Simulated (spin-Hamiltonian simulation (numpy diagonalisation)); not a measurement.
# Zeeman diagram of Mn²⁺

Levels of a spin Hamiltonian for Mn²⁺ with the field along z. Spin S = 5/2; g = 2.0023, 2.0027 and 2.0042 along x, y and z; D = 323 MHz; E = 32.3 MHz.

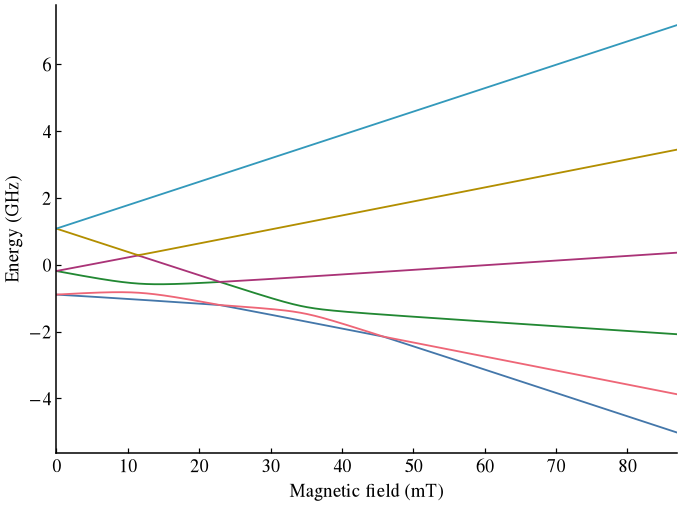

The diagram has 6 levels: 2S + 1 = 6 for the electron spin; the nucleus is left out. At zero field they fall into three groups between 0 and 1980 MHz above the lowest. The splitting is the zero-field splitting of the electron spin. No allowed transition of 9.5 GHz occurs in this range of field. Several levels cross or nearly cross as the Zeeman energy overtakes the zero-field splitting.

Values given without a source come from calculations.
